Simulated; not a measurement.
# CsLi3O8: a trial structure relaxed, part 2 of 3

Where does this trial cell of CsLi3O8 go when cell and atoms are let free?

DFT PBE, scalar-relativistic, plane waves, PAW. The steps go on from the part before.

**4. Coarse relaxation**

The input, input.yaml:

```yaml
crystal:
  lattice:
    - [5.62396897, 0.0, 0.0]
    - [0.0, 5.62396897, 0.0]
    - [0.0, 0.0, 5.62396897]
  atoms:
    - { symbol: Cs, position: [0.0, 0.0, 0.0] }
    - { symbol: Li, position: [0.5, 0.5, 0.0] }
    - { symbol: Li, position: [0.5, 0.0, 0.5] }
    - { symbol: Li, position: [0.0, 0.5, 0.5] }
    - { symbol: O, position: [0.25, 0.25, 0.25], spin: 1.0 }
    - { symbol: O, position: [0.75, 0.75, 0.25], spin: 1.0 }
    - { symbol: O, position: [0.75, 0.25, 0.75], spin: 1.0 }
    - { symbol: O, position: [0.25, 0.75, 0.75], spin: 1.0 }
    - { symbol: O, position: [0.75, 0.75, 0.75], spin: 1.0 }
    - { symbol: O, position: [0.25, 0.25, 0.75], spin: 1.0 }
    - { symbol: O, position: [0.25, 0.75, 0.25], spin: 1.0 }
    - { symbol: O, position: [0.75, 0.25, 0.25], spin: 1.0 }
basis:
  ecutwfc: 420
kpoints:
  mp_grid: { grid: [4, 4, 4] }
hamiltonian:
  xc: pbe
scf:
  occupations: { method: gaussian, width: 0.1 }
  lower_state_search: "off"
output:
  forces: true
  stress: true
  eigenvalues: true
  populations: true
magnetization:
  spin_polarized: true
relax:
  adjacent_minimum: "off"
  f_tol: 0.04
  max_steps: 70
  cell: { stress_tol: 0.4 }
```

Run with:

```bash
> dft run input.yaml --threads 1 --pin off --max-ram 2048MiB --backend cpu --events-out ev --progress --plain --runs-dir out
```

The log of the run:

```text
Warning: RAYON_NUM_THREADS=1 ignored (pool sized by the plan → 1); use --threads N
Engine: dft, x86_64-unknown-linux-gnu
Pseudopotentials: kind: paw
Pseudopotential: Cs, paw, valence charge 9, recommended cutoff 420 eV (normal), Cs.paw
Pseudopotential: Li, paw, valence charge 3, recommended cutoff 420 eV (normal), Li.paw
Pseudopotential: O, paw, valence charge 6, recommended cutoff 420 eV (normal), O.paw
Functional definition: PBE
  parameter kappa = 0.804
  parameter beta = 0.06672455060314922
  exchange = pbe_x(kappa = kappa, mu = beta*pi^2/3)
  correlation = pbe_c(beta = beta)
Crystal: 12 atoms, lattice volume = 177.881 Å³
Basis set: ecut = 420 eV, 3431 PW (Γ), exchange–correlation on 80×80×80 points (8 copies of the dense FFT grid, shifted against one another)
Bands: 49, of which v1, the nominal top of the filled ones, is band 33 counted from 1 (32 counted from 0)
Symmetry: 48 space group operations
Space group: Pm-3m (ITA 221), of the structure as read, at distance tolerance 5.6e-5 Å
Magnetic group: BNS 221.92 (UNI 1594), of the structure as read, at distance tolerance 5.6e-5 Å
k-points: 10 of 64
Non-local potential: Cs, projectors of the file, l = 0: 3, l = 1: 2, l = 2: 2, l = 3: 2
Non-local potential: Li, projectors of the file, l = 0: 3, l = 1: 2, l = 2: 1
Non-local potential: O, projectors of the file, l = 0: 2, l = 1: 2, l = 2: 1
PAW form: soft (Blöchl's): semilocal exchange-correlation on the pseudo side does not see the compensation charge
PAW one-centre angular grid: Cs, 194 points (default); XC on 64 Gauss nodes
PAW one-centre angular grid: Li, 110 points (default); XC on 64 Gauss nodes
PAW one-centre angular grid: O, 110 points (default); XC on 64 Gauss nodes
Initial density: superposition of atomic densities (chi_scale 0.1, normalization cell, long waves kept (reshape's long-wave potential 0.01 eV rms))
Starting moments: Σ|m| = 8 μB on 8 of 12 sites
Initial wavefunctions: pseudopotential atomic-orbital guess
Functional: x = pbe(κ = 0.804, μ = 0.2195149727645171), c = pbe(β = 0.06672455060314922)
SCF iter   1: F=—  HF=-10800.569397 eV  |F-HF|=—  |Δ(HF+E_count)|=         —  Δρ=3.67e-2 (↑2.19e-2 ↓3.67e-2)  dr2=4.62e0  dr2_m=8.05e-1  M=9.862 μB ∫|m|=9.903 μB  β_m=1.00  ethr=3.10e-3  ⟨swp⟩=6.8  Hψ=4378  notcnv=0  defer=35
preconditioner: auto → Kerker (q_TF=auto, 2.313 Å⁻¹)  [metal: Δε(μ)=0.045 eV  Ē_g=12.494 eV  σ=0.100 eV  W_gap=0.25  n_scr=32 (ndim 8)  ℏωp=21.2 eV  f_vac=0.001  D(μ)=11.70/eV (n_scr^D=122)]
spin=Collinear: Kerker preconditioning applied to the charge; magnetization (m = ρ↑ − ρ↓) channel mixes plain (no charge-response kernel on spin).
SCF iter   2: F=—  HF=-10800.062136 eV  |F-HF|=—  |Δ(HF+E_count)|=   5.07e-1  Δρ=2.08e-2 (↑1.63e-2 ↓2.08e-2)  dr2=2.94e0  dr2_m=3.01e-1  M=11.173 μB ∫|m|=11.252 μB  β_m=1.00  ethr=3.10e-3  ⟨swp⟩=2.5  Hψ=1633  notcnv=0  defer=125
SCF iter   3: F=—  HF=-10799.515036 eV  |F-HF|=—  |Δ(HF+E_count)|=   5.47e-1  Δρ=7.69e-3 (↑7.69e-3 ↓5.82e-3)  dr2=5.38e-1  dr2_m=1.22e-2  M=11.119 μB ∫|m|=11.239 μB  β_m=0.30  ethr=3.10e-3  ⟨swp⟩=2.6  Hψ=1497  notcnv=0  defer=125
SCF iter   4: F=—  HF=-10799.615660 eV  |F-HF|=—  |Δ(HF+E_count)|=   1.01e-1  Δρ=4.16e-3 (↑4.15e-3 ↓4.16e-3)  dr2=2.35e-1  dr2_m=6.64e-3  M=11.059 μB ∫|m|=11.190 μB  β_m=0.30  ethr=8.15e-4  ⟨swp⟩=2.0  Hψ=1277  notcnv=0  defer=128
SCF iter   5: F=—  HF=-10799.670382 eV  |F-HF|=—  |Δ(HF+E_count)|=   5.47e-2  Δρ=4.52e-3 (↑3.87e-3 ↓4.52e-3)  dr2=5.84e-2  dr2_m=1.47e-2  M=10.682 μB ∫|m|=10.829 μB  β_m=0.30  ethr=3.56e-4  ⟨swp⟩=2.0  Hψ=1450  notcnv=0  defer=128
SCF iter   6: F=—  HF=-10799.739713 eV  |F-HF|=—  |Δ(HF+E_count)|=   6.93e-2  Δρ=4.26e-3 (↑4.26e-3 ↓3.01e-3)  dr2=6.19e-2  dr2_m=1.09e-2  M=11.166 μB ∫|m|=11.293 μB  β_m=1.00  ethr=8.84e-5  ⟨swp⟩=2.0  Hψ=1930  notcnv=0  defer=130
SCF iter   7: F=—  HF=-10799.750503 eV  |F-HF|=—  |Δ(HF+E_count)|=   1.08e-2  Δρ=2.70e-3 (↑2.70e-3 ↓1.20e-3)  dr2=1.44e-2  dr2_m=2.00e-3  M=11.206 μB ∫|m|=11.341 μB  β_m=1.00  ethr=8.84e-5  ⟨swp⟩=2.6  Hψ=1303  notcnv=0  defer=130
SCF iter   8: F=—  HF=-10799.765445 eV  |F-HF|=—  |Δ(HF+E_count)|=   1.49e-2  Δρ=6.31e-4 (↑6.31e-4 ↓5.28e-4)  dr2=1.58e-3  dr2_m=2.92e-4  M=11.187 μB ∫|m|=11.330 μB  β_m=0.30  ethr=2.18e-5  ⟨swp⟩=2.1  Hψ=1258  notcnv=0  defer=130
Mixer restart at iter 8: flushing history
spin-set hold released at iteration 8 (site moments contracting): the magnetisation degrees of freedom join the quasi-Newton model from the next iteration; the mixer history was flushed
SCF iter   9: F=—  HF=-10799.775743 eV  |F-HF|=—  |Δ(HF+E_count)|=   1.03e-2  Δρ=7.67e-4 (↑7.67e-4 ↓5.85e-4)  dr2=1.55e-3  dr2_m=5.55e-4  M=11.225 μB ∫|m|=11.369 μB  β_m=0.65  ethr=2.40e-6  ⟨swp⟩=2.0  Hψ=1531  notcnv=0  defer=130
SCF iter  10: F=—  HF=-10799.788639 eV  |F-HF|=—  |Δ(HF+E_count)|=   1.29e-2  Δρ=1.06e-3 (↑1.06e-3 ↓9.49e-4)  dr2=1.18e-3  dr2_m=1.58e-3  M=11.373 μB ∫|m|=11.523 μB  β_m=0.82  ethr=2.35e-6  ⟨swp⟩=2.0  Hψ=1484  notcnv=0  defer=130
SCF iter  11: F=—  HF=-10799.790114 eV  |F-HF|=—  |Δ(HF+E_count)|=   1.47e-3  Δρ=2.99e-4 (↑2.54e-4 ↓2.99e-4)  dr2=2.97e-4  dr2_m=1.07e-4  M=11.491 μB ∫|m|=11.646 μB  β_m=0.91  ethr=1.78e-6  ⟨swp⟩=2.0  Hψ=1614  notcnv=0  defer=130
SCF iter  12: F=—  HF=-10799.790193 eV  |F-HF|=—  |Δ(HF+E_count)|=   7.96e-5  Δρ=1.07e-4 (↑8.05e-5 ↓1.07e-4)  dr2=5.34e-5  dr2_m=8.00e-6  M=11.532 μB ∫|m|=11.689 μB  β_m=0.96  ethr=4.49e-7  ⟨swp⟩=2.0  Hψ=1480  notcnv=0  defer=130
SCF iter  13: F=—  HF=-10799.790144 eV  |F-HF|=—  |Δ(HF+E_count)|=   4.92e-5  Δρ=4.69e-5 (↑4.69e-5 ↓4.12e-5)  dr2=1.19e-5  dr2_m=1.78e-6  M=11.526 μB ∫|m|=11.683 μB  β_m=0.98  ethr=8.08e-8  ⟨swp⟩=2.2  Hψ=1424  notcnv=0  defer=130
SCF iter  14: F=—  HF=-10799.790145 eV  |F-HF|=—  |Δ(HF+E_count)|=   1.36e-6  Δρ=2.55e-5 (↑2.55e-5 ↓2.39e-5)  dr2=2.37e-6  dr2_m=7.71e-7  M=11.532 μB ∫|m|=11.688 μB  β_m=0.99  ethr=1.80e-8  ⟨swp⟩=2.0  Hψ=1334  notcnv=0  defer=130
SCF iter  15: F=—  HF=-10799.790148 eV  |F-HF|=—  |Δ(HF+E_count)|=   2.73e-6  Δρ=1.83e-5 (↑1.07e-5 ↓1.83e-5)  dr2=5.74e-7  dr2_m=2.07e-7  M=11.528 μB ∫|m|=11.685 μB  β_m=0.89  ethr=3.59e-9  ⟨swp⟩=2.0  Hψ=1462  notcnv=0  defer=130
SCF iter  16: F=-10799.790148 eV  HF=-10799.790148 eV  |F-HF|=1.88e-7  |Δ(HF+E_count)|=   2.34e-7  Δρ=2.26e-6 (↑2.08e-6 ↓2.26e-6)  dr2=3.91e-8  dr2_m=3.48e-10  M=11.527 μB ∫|m|=11.683 μB  ethr=1.52e-10  ⟨swp⟩=12.1  Hψ=5535  notcnv=0
SCF 1 converged in 16 iterations: F = -10799.790148 eV  dr2 = 3.91e-8
relax step   1: F+E_penalty+E_count = -10799.79014849 eV  Δ(F+E_penalty+E_count) = +0.000e0 eV  max|allowed force component| = 6.528e-1 eV/Å  Δτ_max = 0.0000 Å  P = -2.113 GPa  Ω = 177.881 Å³  (16 SCF iters, dr2 threshold 1.00e-7 eV, accepted)
[... from here on, the SCF cycles and remarks between the steps are left out ...]
relax step   2: F+E_penalty+E_count = -10802.00606277 eV  Δ(F+E_penalty+E_count) = -2.216e0 eV  max|allowed force component| = 8.462e-1 eV/Å  Δτ_max = 0.1958 Å  P = -0.702 GPa  Ω = 166.047 Å³  energy of the carried Pulay correction = +4.256e-2 eV  (10 SCF iters, dr2 threshold 1.20e-6 eV, accepted)
relax step   3: F+E_penalty+E_count = -10803.81452018 eV  Δ(F+E_penalty+E_count) = -1.808e0 eV  max|allowed force component| = 4.059e-1 eV/Å  Δτ_max = 0.1959 Å  P = +0.296 GPa  Ω = 161.402 Å³  energy of the carried Pulay correction = +6.008e-2 eV  (9 SCF iters, dr2 threshold 1.20e-6 eV, accepted)
relax step   4: F+E_penalty+E_count = -10803.89692227 eV  Δ(F+E_penalty+E_count) = -8.240e-2 eV  max|allowed force component| = 4.230e-1 eV/Å  Δτ_max = 0.1784 Å  P = +3.188 GPa  Ω = 163.720 Å³  energy of the carried Pulay correction = +5.128e-2 eV  (10 SCF iters, dr2 threshold 1.20e-6 eV, accepted)
relax step   5: F+E_penalty+E_count = -10804.06972597 eV  Δ(F+E_penalty+E_count) = -1.728e-1 eV  max|allowed force component| = 6.494e-2 eV/Å  Δτ_max = 0.0736 Å  P = -1.275 GPa  Ω = 172.180 Å³  energy of the carried Pulay correction = +2.014e-2 eV  (6 SCF iters, dr2 threshold 1.20e-6 eV, accepted)
relax step   6: F+E_penalty+E_count = -10804.10691856 eV  Δ(F+E_penalty+E_count) = -3.719e-2 eV  max|allowed force component| = 2.523e-2 eV/Å  Δτ_max = 0.0016 Å  P = +0.149 GPa  Ω = 166.920 Å³  energy of the carried Pulay correction = +3.932e-2 eV  (5 SCF iters, dr2 threshold 1.20e-6 eV, accepted)
relax step   7: F+E_penalty+E_count = -10804.07898316 eV  Δ(F+E_penalty+E_count) = +2.794e-2 eV  max|allowed force component| = 2.525e-2 eV/Å  Δτ_max = 0.0000 Å  P = -0.173 GPa  Ω = 166.920 Å³  stress off target by 1.73e-1 GPa  SCF on the basis re-selected at this cell (its energy is not comparable with the rows above)  (5 SCF iters)
basis re-selected at this cell: Δ(F+E_penalty+E_count) = +2.794e-2 eV, ΔP = -0.323 GPa vs the last step (what re-selecting the basis moved, of the pressure what is left beyond the Pulay correction that the steps carried, after the strain that the cell walked since its last selection, with what the two solves' SCF thresholds leave and, on support functions, any second-order correction that the steps lacked; it is no measure of the basis error at this ecutwfc). This SCF's stress stands 1.73e-1 GPa from its target on what of the cell is left free (relax.cell.stress_tol is 4.00e-1 GPa) and its largest allowed force component is 2.52e-2 eV/Å (relax.f_tol is 4.00e-2 eV/Å): within both
SCF converged after 5 iterations
Magnetization: 11.9955 μB (38.9978 up, 27.0022 down)
Absolute magnetization: 12.0936 μB (∫|ρ↑−ρ↓|, with the PAW one-centre terms)
Spin contamination: 0.0476 ħ² per cell (⟨S²⟩ above its minimum at these occupations)
Per-site moments (μB) at R_I (Å): [(0.12423974178326073, 1.1833436931769037), (0.007767970111259493, 0.9360101962940658), (0.0077679701112594495, 0.9360101962940658), (0.007767970111259206, 0.9360101962940658), (1.363417763941284, 0.9048178330536348), (1.3634177639412834, 0.9048178330536348), (1.3634177639412837, 0.9048178330536348), (1.363417763941283, 0.9048178330536348), (1.3634177639412837, 0.9048178330536348), (1.3634177639412834, 0.9048178330536348), (1.3634177639412843, 0.9048178330536348), (1.3634177639412843, 0.9048178330536348)]
Free energy (F): -10804.078983 eV
Harris-Foulkes:  -10804.078983 eV  (|F-HF|=4.73e-9)
Internal energy: -10804.078209 eV  (E = F + TS)
E sigma→0 (E₀):  -10804.078596 eV
Entropy (-TS):   -0.000774 eV (-0.064 meV/atom)
Fermi energy:    2.178720 eV
--- Per-component energies (eV) ---
  E_band       = -526.653071
  E_kinetic    = 1561.762054
  E_local      = -3841.702885  (includes V_loc(G=0)·N_el)
  E_nonlocal   = 325.511077
  E_hartree    = 1333.194107
  E_xc         = -783.064652
  E_vxc        = -902.062216  (∫ρ·V_xc dr)
  E_paw        = -6386.788528  (= ΣΔE_a)
  E_vpaw       = -336.566436  (= ΣTr[D̂ρ^β])
  E_aug_tail   = 0.017855  (compensation charges beyond the density's cutoff)
  E_ewald      = -3013.007239
  E_smearing   = -0.000774  (= −TS)
  E_closure    = -0.000000  (closes the sum)
  Σ components = -10804.078983   (vs F -10804.078983, Δ=0.00e0)
--- Forces (eV/Å), atoms counted from 1 ---
  atom   1  Cs     0.00000000    -0.00000000    -0.00000000
  atom   2  Li     0.00000000    -0.00000000    -0.00000000
  atom   3  Li     0.00000000    -0.00000000    -0.00000000
  atom   4  Li    -0.00000000     0.00000000    -0.00000000
  atom   5  O      0.02524542     0.02524542     0.02524542
  atom   6  O     -0.02524542    -0.02524542     0.02524542
  atom   7  O     -0.02524542     0.02524542    -0.02524542
  atom   8  O      0.02524542    -0.02524542    -0.02524542
  atom   9  O     -0.02524542    -0.02524542    -0.02524542
  atom  10  O      0.02524542     0.02524542    -0.02524542
  atom  11  O      0.02524542    -0.02524542     0.02524542
  atom  12  O     -0.02524542     0.02524542     0.02524542
  max |Σ_I F_I| component: 3.47e-17 eV/Å
--- Stress (GPa, compression-positive) ---
       -0.173173       0.000000       0.000000
        0.000000      -0.173173      -0.000000
        0.000000      -0.000000      -0.173173
  P = ⅓ Tr σ = -0.1732 GPa (-1.732 kbar)
--- Band table (eV; the first three rows and the last of 20) ---
  k-point 0 ↑: bands = ["-41.5344", "-41.5325", "-41.5325", "-17.2910", "-16.3245", "-15.6771", "-15.6771", "-15.6771", "-14.6660", "-14.6660", "-14.6660", "-13.7594", "-4.2548", "-4.2548", "-4.2548", "-2.5919", "-2.5919", "-2.4371", "-1.7236", "-1.7236", "-1.7236", "-0.9556", "-0.9556", "-0.9556", "-0.8820", "-0.8820", "-0.8820", "0.9358", "0.9358", "0.9358", "1.2819", "1.2819", "1.2819", "1.5525", "1.5525", "1.5525", "1.6323", "2.0278", "2.0278", "8.5152", "8.8971", "8.8971", "12.2006", "12.2006", "12.2006", "12.2825", "12.2825", "12.2825", "13.4945"]
[... 3 lines left out ...]
--- Relaxed structure (6 steps of the walk, 6 accepted, 1 SCFs on fresh bases) ---
  F+E_penalty+E_count = -10804.07898316 eV   max|allowed force component| = 2.525e-2 eV/Å   (the final SCF, on the basis selected at the relaxed cell)
  cell:  # Å, volume = 166.9202 Å³
    - [5.506001048855024, -8.02470810161348e-35, -1.3481509610710651e-33]
    - [1.8456828633711005e-34, 5.506001048855024, -3.2098832406453924e-34]
    - [-2.3753135980775913e-33, -3.2098832406453924e-34, 5.506001048855024]
  atoms:
    - { symbol: Cs, position: [4.86775531680417e-19, 4.0162997663400396e-19, -1.2273812085935185e-18] }
    - { symbol: Li, position: [0.5, 0.5, -1.2273812085935183e-18] }
    - { symbol: Li, position: [0.5, 4.0162997663400493e-19, 0.5] }
    - { symbol: Li, position: [4.867755316804154e-19, 0.5, 0.5] }
    - { symbol: O, position: [0.3008084490325461, 0.3008084490325461, 0.3008084490325461] }
    - { symbol: O, position: [0.699191550967454, 0.699191550967454, 0.3008084490325461] }
    - { symbol: O, position: [0.699191550967454, 0.3008084490325461, 0.699191550967454] }
    - { symbol: O, position: [0.3008084490325461, 0.699191550967454, 0.699191550967454] }
    - { symbol: O, position: [0.699191550967454, 0.699191550967454, 0.699191550967454] }
    - { symbol: O, position: [0.3008084490325461, 0.3008084490325461, 0.699191550967454] }
    - { symbol: O, position: [0.3008084490325461, 0.699191550967454, 0.3008084490325461] }
    - { symbol: O, position: [0.699191550967454, 0.3008084490325461, 0.3008084490325461] }
--- Löwdin populations: 12 sites ---
  site symbol       q [e]    m [muB]
     0     Cs      8.0074     0.1293
     1     Li      2.2597    -0.0056
     2     Li      2.2597    -0.0056
     3     Li      2.2597    -0.0056
     4      O      6.3713     1.4891
     5      O      6.3713     1.4891
     6      O      6.3713     1.4891
     7      O      6.3713     1.4891
     8      O      6.3713     1.4891
     9      O      6.3713     1.4891
    10      O      6.3713     1.4891
    11      O      6.3713     1.4891
  spilling = 0.003683 (of n_electrons = 66.000000)
```

Run time: 89 s. Hardware: 1 thread of Intel Xeon Platinum 8488C (Sapphire Rapids), shared host; peak memory 0.58 GiB.

Step by step:

| step | E - E(step 1) (eV/cell) | largest force component (eV/Å) | pressure (GPa) | volume (Å³) |
| --- | --- | --- | --- | --- |
| 1 | 0.0000 | 0.6528 | -2.11 | 177.88 |
| 2 | -2.2159 | 0.8462 | -0.70 | 166.05 |
| 3 | -4.0244 | 0.4059 | 0.30 | 161.40 |
| 4 | -4.1068 | 0.4230 | 3.19 | 163.72 |
| 5 | -4.2796 | 0.0649 | -1.28 | 172.18 |
| 6 | -4.3168 | 0.0252 | 0.15 | 166.92 |
| 7 | -4.2888 | 0.0252 | -0.17 | 166.92 |

Step 1 is the start. Step 7 repeats the geometry before it on a plane-wave basis chosen anew for that cell, so its energy need not be comparable with the rows above.

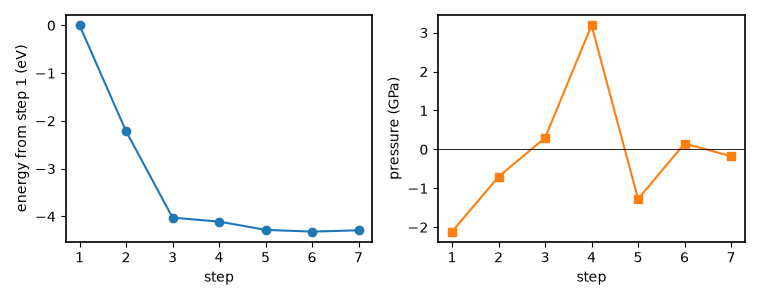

Energy and pressure along the relaxation.

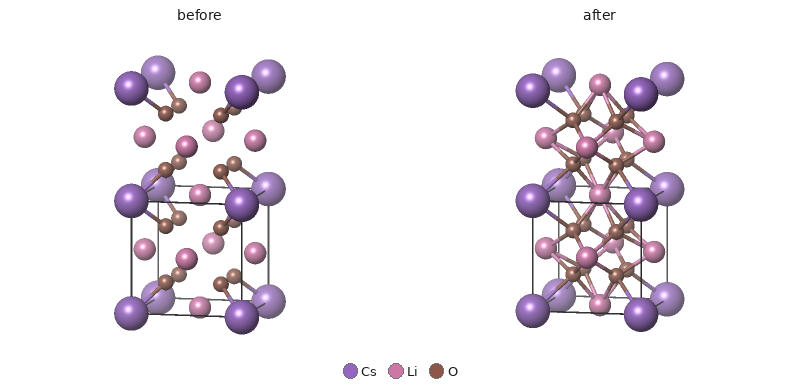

Before and after, at one scale.

|  | before | after | change |
| --- | --- | --- | --- |
| a (Å) | 5.624 | 5.506 | -2.1 % |
| b (Å) | 5.624 | 5.506 | -2.1 % |
| c (Å) | 5.624 | 5.506 | -2.1 % |
| volume (Å³/atom) | 14.82 | 13.91 | -6.2 % |
| shortest distance (Å) | 2.435 | 2.193 | -9.9 % |
| space group (0.01 Å) | Pm-3m | Pm-3m | same |

Forces and stress were held to the start's 48 operations: a distortion of lower symmetry was not tested.

By site:

```
atom  moment in the atom's sphere (μB)  Löwdin electrons
 Cs1                              0.12              8.01
 Li2                              0.01              2.26
 Li3                              0.01              2.26
 Li4                              0.01              2.26
  O5                              1.36              6.37
  O6                              1.36              6.37
  O7                              1.36              6.37
  O8                              1.36              6.37
  O9                              1.36              6.37
 O10                              1.36              6.37
 O11                              1.36              6.37
 O12                              1.36              6.37
```

The Löwdin counts miss 0.24 of the 66 electrons, which the atomic orbitals do not span, so they are no charges.

(Continued in part 3 of 3.)
